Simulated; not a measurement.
System: NaCuP, space group P6_3/mmc (No. 194) (cell built by us, not taken from a database).

Input of the run:
```
crystal:
  lattice:
    - [3.8731400131, 2.89e-08, 0.0]
    - [-1.9365700316, 3.3542376293, 0.0]
    - [0.0, 0.0, 8.8765055031]
  atoms:
    - { symbol: Na, position: [0.0, 0.0, 0.5] }
    - { symbol: Na, position: [0.0, 0.0, 0.0] }
    - { symbol: Cu, position: [0.6666666667, 0.3333333333, 0.25] }
    - { symbol: Cu, position: [0.3333333333, 0.6666666667, 0.75] }
    - { symbol: P, position: [0.6666666667, 0.3333333333, 0.75] }
    - { symbol: P, position: [0.3333333333, 0.6666666667, 0.25] }
basis:
  ecutwfc: 420
kpoints:
  mp_grid: { grid: [12, 12, 4] }
hamiltonian:
  xc: pbe
scf:
  occupations: { method: fermi_dirac, width: 0.15 }
output:
  forces: true
  stress: true
  eigenvalues: true
elastic:
  mode: relaxed_ion
  amplitude: 0.005
  stencil: two_point
```

Run as:
```bash
dft run input.yaml --threads 4 --pin off --max-ram 8192MiB --backend cpu --events-out ev --progress --plain --runs-dir out
```

Method: elastic stress-strain coefficients at zero temperature from small strains of the given cell, Voigt order xx yy zz yz xz xy, Cartesian axes of the cell vectors; plane waves with PAW datasets, Γ-centred k mesh. Level: PBE, no spin polarisation.

```csv
setting,value
wave cutoff,420 eV
k mesh,12×12×4
occupations,Fermi–Dirac
smearing width,0.15 eV
ions,relaxed
strain amplitude,0.005
```

Predict the sound velocities against the direction of travel in the xy and xz planes, from the elastic constants and the density.

Along x the longitudinal wave runs at 6.13 km/s and the transverse ones at 2.81 and 2.08 km/s; along y the longitudinal wave runs at 6.13 km/s and the transverse ones at 2.81 and 2.08 km/s; along z the longitudinal wave runs at 3.73 km/s and the transverse ones at 2.08 and 2.08 km/s; along x + y they run at 6.13, 2.81 and 2.08 km/s (density 3.38 g/cm³). Over all directions E runs from 39 to 83 GPa, a ratio of 2.1. E is 83 GPa along x, 83 GPa along y and 44 GPa along z, and 45 GPa along the body diagonal x + y + z. The Hill averages are K = 48 GPa and G = 22 GPa, Poisson's ratio 0.30; K/G = 2.19, above Pugh's empirical 1.75, a sign of ductile behaviour in a metal.

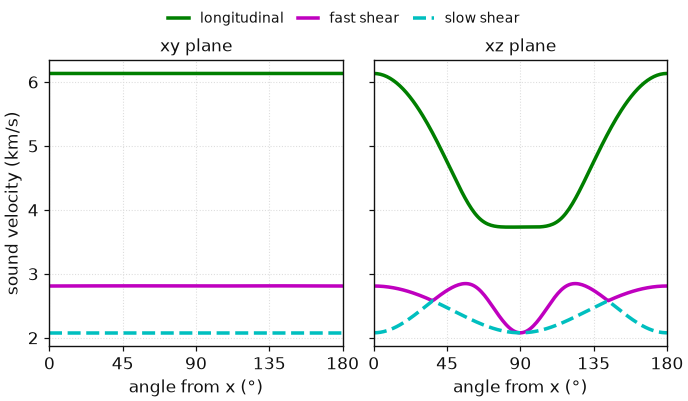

Caveats: metal sensitive to the k mesh.

Cost: the PBE elastic-constant run behind this (6 atoms in its input) took 6 min (wall time) on 4 threads of Arm Neoverse V1, with a peak memory of 1.2 GiB. The host was shared, and the program was a development build.
